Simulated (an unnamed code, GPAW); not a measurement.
# A Pb chain with CO on top of one atom: relaxation, then transmission at several levels, part 2 of 4

Wanted: T(E) of a Pb chain with CO on top of one atom at a relaxed geometry in two programs, beside the unrelaxed structure.

GPAW 26.7.0 and the unnamed code; unnamed-code plane waves; relaxation of the junction with the lead ends held; PAW set soft_1 (the session's first sound run).

So far. Step 2 (Relaxing the atoms): The relaxation lowered the energy of the cell by 0.989 eV.

## 3. Plane-wave reference (PBE)

A plane-wave run comes first: its basis does not favour the atoms, so it serves as the reference for the orbital bases.

This step: unnamed-code plane waves; Landauer transmission by layers, zero bias; PAW set soft_1 (unnamed code).

File input.yaml:

```yaml
crystal:
  lattice:
    - [9.0, 0.0, 0.0]
    - [0.0, 9.0, 0.0]
    - [0.0, 0.0, 37.7]
  atoms:
    - { symbol: Pb, position: [0.5, 0.5, 0.0384615385] }
    - { symbol: Pb, position: [0.5, 0.5, 0.1153846154] }
    - { symbol: Pb, position: [0.5, 0.5, 0.1923076923] }
    - { symbol: Pb, position: [0.5, 0.5, 0.2692307692] }
    - { symbol: Pb, position: [0.4242821581, 0.4337090488, 0.3450141498] }
    - { symbol: Pb, position: [0.5341960341, 0.5123128402, 0.417953599] }
    - { symbol: Pb, position: [0.4454211007, 0.4585866109, 0.4999301579] }
    - { symbol: C, position: [0.6712341863, 0.5916964462, 0.4999400881] }
    - { symbol: O, position: [0.7818337398, 0.6570448135, 0.4999256331] }
    - { symbol: Pb, position: [0.5343641342, 0.5122905575, 0.5818869315] }
    - { symbol: Pb, position: [0.42589382, 0.4328632532, 0.6549254312] }
    - { symbol: Pb, position: [0.5, 0.5, 0.7307692308] }
    - { symbol: Pb, position: [0.5, 0.5, 0.8076923077] }
    - { symbol: Pb, position: [0.5, 0.5, 0.8846153846] }
    - { symbol: Pb, position: [0.5, 0.5, 0.9615384615] }
kpoints:
  mp_grid: { grid: [1, 1, 2] }
hamiltonian:
  xc: pbe
  pseudopotentials: { kind: paw, paw: { folder: soft_1 } }
scf:
  occupations: { method: fermi_dirac, width: 0.1 }
output:
  transmission:
    leads: [[0, 1]]
    e_range: [-2, 2]
    de: 0.025
    kmesh: [1, 1]
    reduced_basis: true
  write_potential: true
  write_density: true
  volumetric_format: npy
  elf: true
```

On the command line:

```bash
dft run input.yaml --threads 4 --pin off --max-ram 8192MiB --backend cpu --events-out ev --progress --plain --runs-dir out
```

Numbers of over 12 decimals in the logs are rounded to 6 here.

Log:

```text
[...]
Crystal: 15 atoms, lattice volume = 3053.700 Å³
Basis set: ecut = 420 eV, 59633 PW (Γ)
Bands: 116, of which v1, the nominal top of the filled ones, is band 96 counted from 1 (95 counted from 0)
Symmetry: 1 space group operations
[...]
k-points: 2
[...]
SCF iter   1: F=—  HF=-155617.496932 eV  |F-HF|=—  |Δ(HF+E_count)|=         —  Δρ=1.49e-2  dr2=1.19e1  ethr=3.10e-3  ⟨swp⟩=6.5  Hψ=1029  notcnv=0
[...]
SCF iter  10: F=-155615.643034 eV  HF=-155615.643034 eV  |F-HF|=7.51e-9  |Δ(HF+E_count)|=   2.58e-8  Δρ=6.80e-7  dr2=2.43e-8  ethr=5.21e-11  ⟨swp⟩=7.0  Hψ=870  notcnv=0
SCF 1 converged in 10 iterations: F = -155615.643034 eV  dr2 = 2.43e-8
[...]
transmission: 47 of 282 steps passed
transmission: 94 of 282 steps passed
[...]
transmission: 282 of 282 steps passed
WARN: The output density's exchange-correlation potential varies sharply where the density is thin. Do not read a vacuum level from v_tot or v_xc, or from such a field of the output density. On a cell that repeats whose density bears no net charge and no dipole along the vacuum's axis use v_es (v_loc + v_h of the components); under efield.dipole_correction with no amplitude use v_es + v_field, which holds any externa [...]
SCF converged after 10 iterations
Free energy (F): -155615.643034 eV
[...]
Internal energy: -155615.084224 eV  (E = F + TS)
E sigma→0 (E₀):  -155615.363629 eV
Entropy (-TS):   -0.558810 eV (-37.254 meV/atom)
Fermi energy:    -2.050157 eV
[...]
--- Band table (eV) ---
  k-point 0: bands = [... 92 lower, -2.4274, -2.3098, -2.2687, -2.1503, -1.9729, -1.8240, -1.7833, -1.7108, ... 16 higher]
  k-point 1: bands = [... 92 lower, -2.4618, -2.3029, -2.2508, -2.0644, -2.0226, -1.9008, -1.7028, -1.5620, ... 16 higher]
--- Transmission ---
  basis      : 717 plane waves across, 47 finite elements along
  points     : 1, standing for a mesh of 1 x 1
  filling    : by the input's occupations and mesh, since the crystals that have channels conduct as metals do. If one of these is a semiconductor, that mesh has misplaced its level
  energies   : 161 from -2.000000 to 2.000000 eV about the Fermi level, 0.025000 eV apart; the leads are filled to 0.000000 eV, and channels, transmission and decay are at 0.000000 eV
  crystal 0  : Pb1, at the sites [0, 1], period 2.9000 Å, over 23.20 Å; its Hamiltonian steps by up to 13.8 meV
    offset         : up to 0.0000 Å between an atom of the period and one for which it stands
    filled         : 8.9 meV over the level at which it is neutral
    channels       : 3.000000e0 a spin
    conductance    : 2.8697e14 S/m² at 300 K; may be off by some 0.0 % by where its bands' edges are placed, 0.0 % from the distance to neutral
  junction   : crystal 0 to crystal 0, 0.00 to 34.80 Å
    transmission   : 2.036497e0 a spin
    error estimate : 4.842107e-4 a spin from the reduction of the transverse basis, at the most 1.364312e-2 at -0.675000 eV
    conductance    : 1.9456e14 S/m² at 300 K (1.9456e14 on every other energy)
    error estimate : 0.0 % from the energy spacing and 0.0 % from band edges of the leads and from resonances (wavevectors taken as independent; lower de), 0.0 % from the reduction of the transverse basis, 0.5 % from the steps of its leads' Hamiltonians or their offsets (lay more layers), 0.2 % from the distance to neutral
    resistance     : 1.6551e-3 Ω µm² beyond half of each lead's own
```

Elapsed: 77 s, on 4 threads of AMD EPYC 7R13 (Zen 3), shared host; peak memory 3.7 GiB.

Numbers from this step:

| Quantity | Value |
| --- | --- |
| lead level | 0 eV from the Fermi level |
| transmission at the Fermi level (one spin) | 2.036 |
| open channels of the lead at the Fermi level (one spin) | 3 |
| step of the potential along the lead | 13.8 meV |
| offset of the lead | 0 Å |
| filling of the lead less its bulk value, in size | 8.9 meV |
| conductance | 2.034 G₀ |

One spin. The transmission, zone mean by energy, zero at the Fermi level:

| energy (eV) | transmission, zone mean |
| --- | --- |
| -2.0000 | 0.123 |
| -1.7500 | 0.550 |
| -1.5750 | 0.999 |
| -1.5000 | 0.874 |
| -1.2500 | 0.343 |
| -1.0000 | 0.205 |
| -0.7500 | 0.514 |
| -0.7000 | 1.99 |
| -0.5000 | 1.65 |
| -0.2500 | 1.87 |
| 0.0000 | 2.04 |
| 0.1750 | 2.07 |
| 0.2500 | 2.06 |
| 0.5000 | 2.02 |
| 0.7500 | 2.01 |
| 1.0000 | 1.98 |
| 1.2500 | 1.82 |
| 1.5000 | 1.47 |
| 1.7500 | 0.981 |
| 2.0000 | 0.615 |

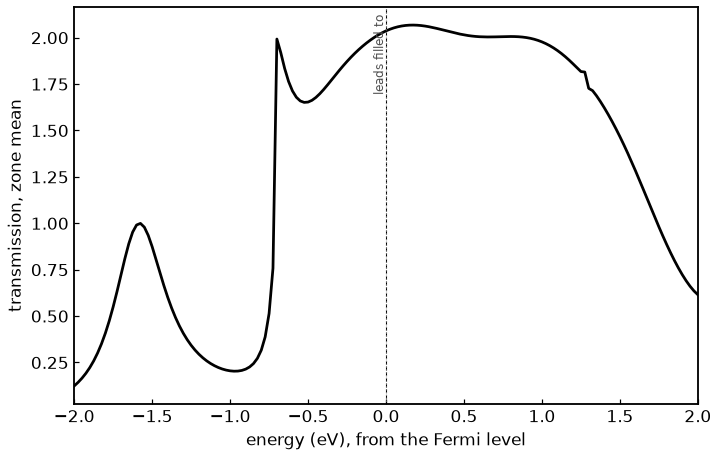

Transmission, zone mean, plotted against energy.

One spin. Table of open channels, zone mean by energy, zero at the Fermi level:

| energy (eV) | open channels, zone mean |
| --- | --- |
| -2.000 | 1 |
| -1.500 | 1 |
| -1.000 | 1 |
| -0.500 | 3 |
| 0.000 | 3 |
| 0.500 | 3 |
| 1.000 | 3 |
| 1.500 | 3 |
| 2.000 | 3 |

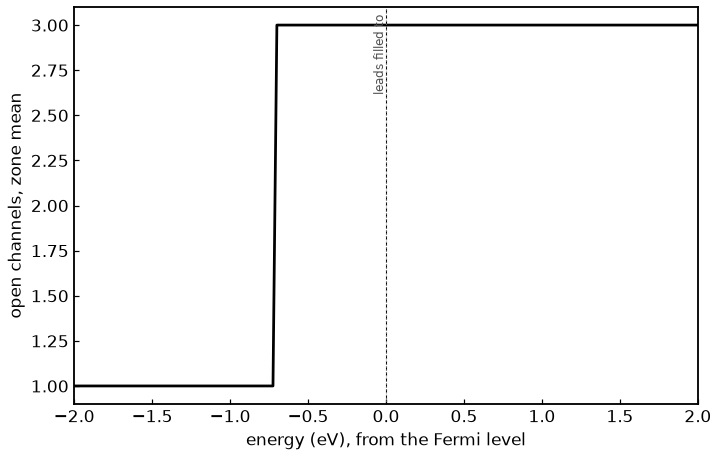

Open channels, zone mean against energy.

Crystal 0, spin -, k parallel (0, 0); distinct values, listed up to 1.5 1/Å. The Im kz of the slowest decaying states by energy, zero at the Fermi level:

| energy (eV) | decay 1 (Å⁻¹) | decay 2 (Å⁻¹) | decay 3 (Å⁻¹) | decay 4 (Å⁻¹) |
| --- | --- | --- | --- | --- |
| -2.0000 | 0.512 | 0.512 | 1.16 | 1.29 |
| -1.7500 | 0.462 | 0.462 | 1.13 | 1.26 |
| -1.5000 | 0.405 | 0.405 | 1.10 | 1.23 |
| -1.2500 | 0.337 | 0.337 | 1.07 | 1.21 |
| -1.0000 | 0.248 | 0.248 | 1.03 | 1.18 |
| -0.7500 | 0.0918 | 0.0920 | 1.000 | 1.15 |
| -0.5000 | 0.965 | 1.12 | 1.18 | 1.18 |
| -0.2500 | 0.930 | 1.09 | 1.16 | 1.16 |
| 0.0000 | 0.893 | 1.06 | 1.14 | 1.14 |
| 0.2500 | 0.854 | 1.03 | 1.11 | 1.11 |
| 0.5000 | 0.813 | 0.994 | 1.09 | 1.09 |
| 0.7500 | 0.771 | 0.960 | 1.06 | 1.06 |
| 1.0000 | 0.726 | 0.924 | 1.03 | 1.03 |
| 1.2500 | 0.677 | 0.887 | 1.00 | 1.00 |
| 1.5000 | 0.626 | 0.848 | 0.972 | 0.972 |
| 1.7500 | 0.569 | 0.808 | 0.941 | 0.941 |
| 2.0000 | 0.506 | 0.765 | 0.909 | 0.909 |

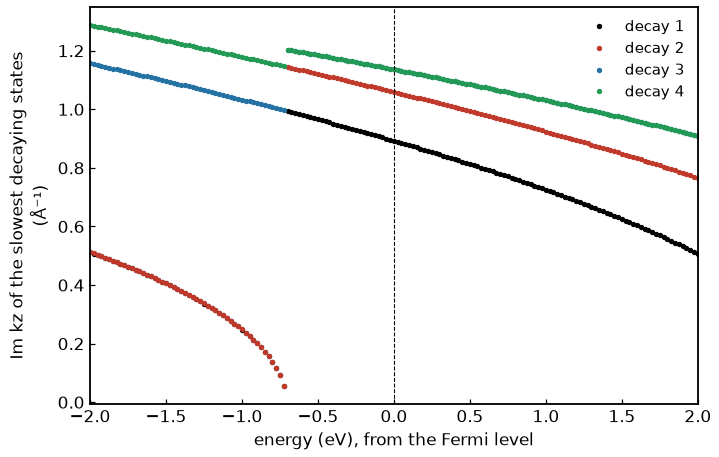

Im kz of the slowest decaying states, plotted against energy.

Crystal 0, spin -, k parallel (0, 0). Table of Re kz of states that move upwards by energy, zero at the Fermi level:

| energy (eV) | channel 1 (Å⁻¹) | channel 2 (Å⁻¹) | channel 3 (Å⁻¹) |
| --- | --- | --- | --- |
| -2.000 | -0.985 | - | - |
| -1.500 | -0.924 | - | - |
| -1.000 | -0.875 | - | - |
| -0.500 | -0.831 | 0.214 | 0.214 |
| 0.000 | -0.789 | 0.398 | 0.398 |
| 0.500 | -0.750 | 0.526 | 0.526 |
| 1.000 | -0.711 | 0.633 | 0.633 |
| 1.500 | -0.674 | 0.732 | 0.732 |
| 2.000 | -0.638 | 0.827 | 0.827 |

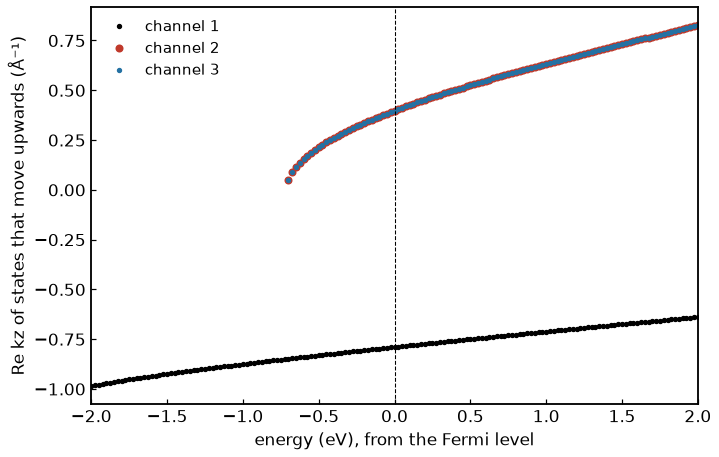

Re kz of states that move upwards, plotted against energy.

The electrostatic potential energy of an electron (with the applied field's), less the Fermi level, planar mean oscillates, so the rows of the table below give means over windows of 2.8 Å about each position, cut where the curve ends. Its maxima inside the range that stand out by 2 % of the span (Å: eV): 2.9: 3.86, 5.7: 3.86, 8.7: 3.83, 11.6: 3.74, 14.4: 3.57, 17.2: 3.65, 20.5: 3.65, 23.3: 3.57, 26.1: 3.74, 29.0: 3.83, 32.0: 3.86, 34.8: 3.86. Its minima: 1.5: 1.99, 4.4: 2.00, 7.2: 1.98, 10.2: 1.91, 13.0: 1.85, 15.8: 1.72, 18.9: -0.0841, 21.9: 1.72, 24.7: 1.85, 27.5: 1.91, 30.5: 1.98, 33.3: 2.00, 36.2: 1.99.

The electrostatic potential energy of an electron (with the applied field's), less the Fermi level, planar mean by z; means over each step:

| z (Å) | electrostatic potential energy of an electron (with the applied field's), less the Fermi level, planar mean (eV) |
| --- | --- |
| 1.40 | 2.90 |
| 4.20 | 2.90 |
| 7.00 | 2.89 |
| 9.80 | 2.84 |
| 12.60 | 2.77 |
| 15.40 | 2.63 |
| 18.20 | 2.06 |
| 21.00 | 2.75 |
| 23.80 | 2.67 |
| 26.60 | 2.83 |
| 29.40 | 2.93 |
| 32.20 | 2.96 |
| 35.00 | 2.96 |

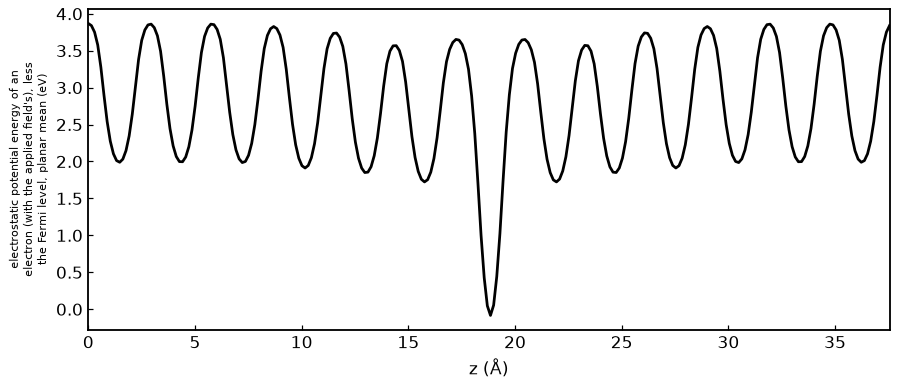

Electrostatic potential energy of an electron (with the applied field's), less the Fermi level, planar mean against z.

The valence density, planar mean oscillates, so the rows of the table below give means over windows of 2.87 Å about each position, cut where the curve ends. Its maxima inside the range that stand out by 2 % of the span (Å: e/Å³): 1.5: 0.135, 4.4: 0.134, 7.2: 0.135, 10.2: 0.135, 13.0: 0.135, 15.8: 0.135, 18.9: 0.259, 21.9: 0.135, 24.7: 0.134, 27.5: 0.135, 30.5: 0.135, 33.3: 0.134, 36.2: 0.135. Its minima: 2.9: 0.0145, 5.7: 0.0145, 8.7: 0.0145, 11.6: 0.0154, 14.4: 0.0171, 17.2: 0.0126, 20.5: 0.0126, 23.3: 0.0170, 26.1: 0.0153, 29.0: 0.0145, 32.0: 0.0145, 34.8: 0.0145.

Valence density, planar mean against z; means over each step:

| z (Å) | valence density, planar mean (e/Å³) |
| --- | --- |
| 1.44 | 0.0601 |
| 4.30 | 0.0601 |
| 7.17 | 0.0601 |
| 10.04 | 0.0601 |
| 12.91 | 0.0606 |
| 15.78 | 0.0601 |
| 18.65 | 0.102 |
| 21.52 | 0.0594 |
| 24.39 | 0.0610 |
| 27.26 | 0.0602 |
| 30.13 | 0.0601 |
| 33.00 | 0.0600 |
| 35.88 | 0.0600 |

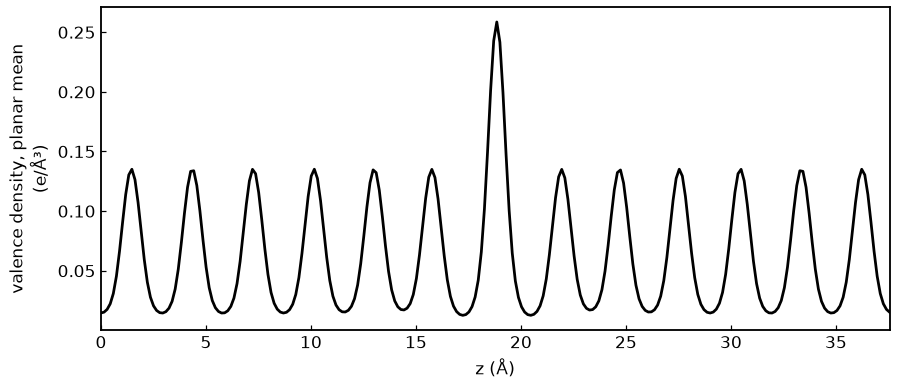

Valence density, planar mean, plotted against z.

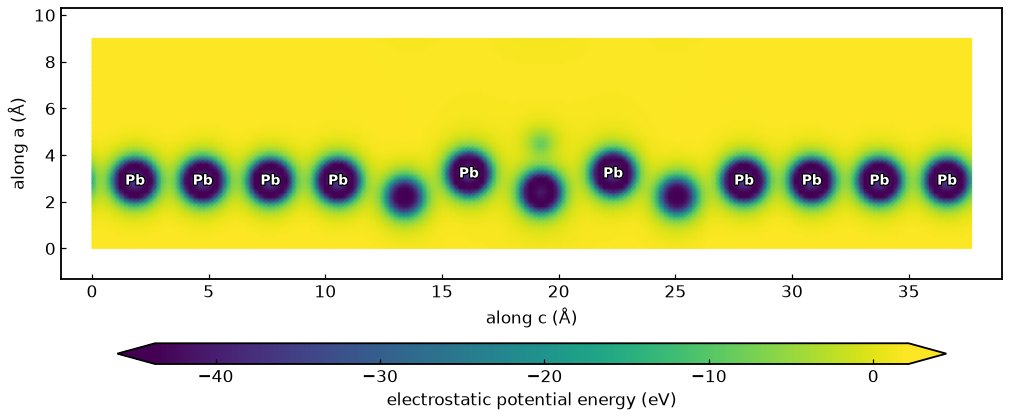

Electrostatic potential energy in the ca plane at fractional y = 0.500, with atoms of Pb within 0.2 Å of it. With pseudopotentials it is smooth inside the atoms' cores, unlike the true potential.

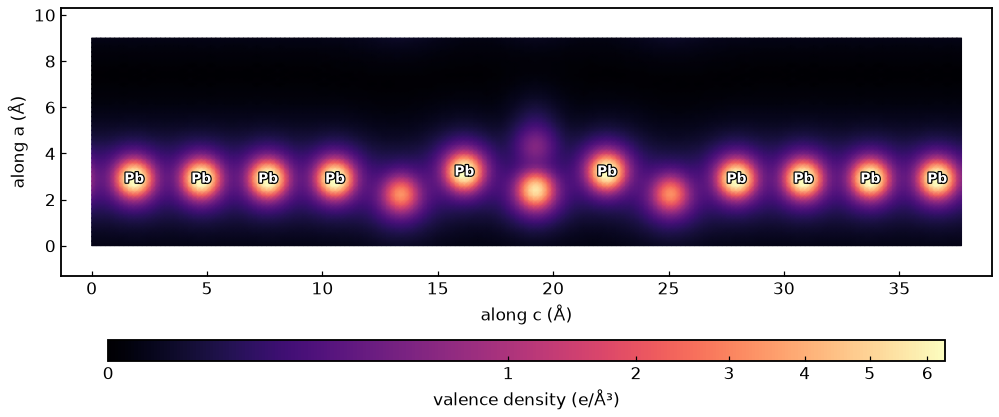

Valence density in the ca plane at fractional y = 0.500, with atoms of Pb within 0.2 Å of it. It is the smooth field of the valence electrons, not physical close to the nuclei. The colour scale is stretched toward low values.

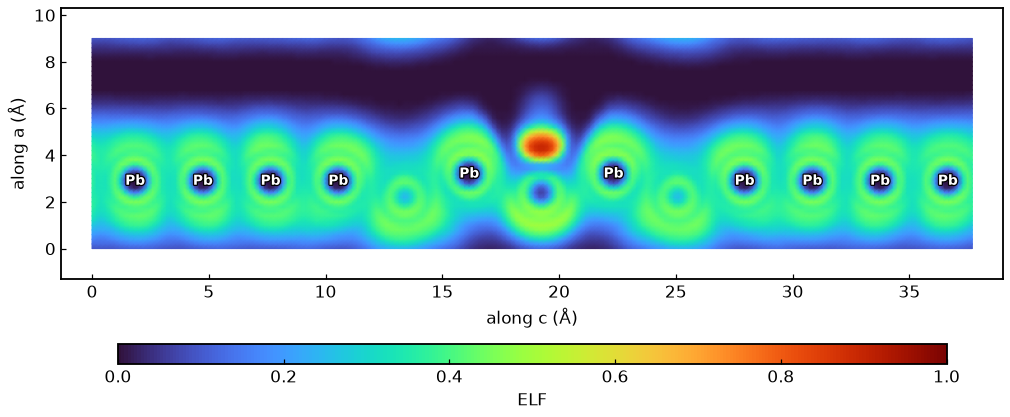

ELF in the ca plane at fractional y = 0.500, with atoms of Pb within 0.2 Å of it. It is the smooth field of the valence electrons, not physical close to the nuclei.

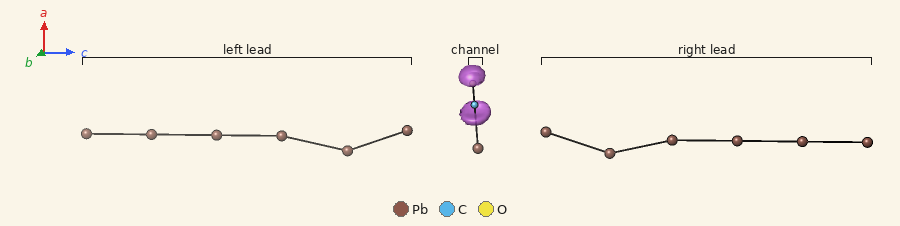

Surface of ELF = 0.85.

T at the Fermi level is 2.04 of 3 open channels a spin, without spin-orbit coupling, which is large for these atoms.

(Part 2 of 4 ends here.)

[Logs are printed without paths, hosts, clocks, repeated set-up lines and the standing remarks that a program may print on its own settings, such as how far it seeks lower states.]

[Hosts, paths, dates, database ids (printed as entryN), source tags and the programs' standing remarks are cut or masked in the printed files.]
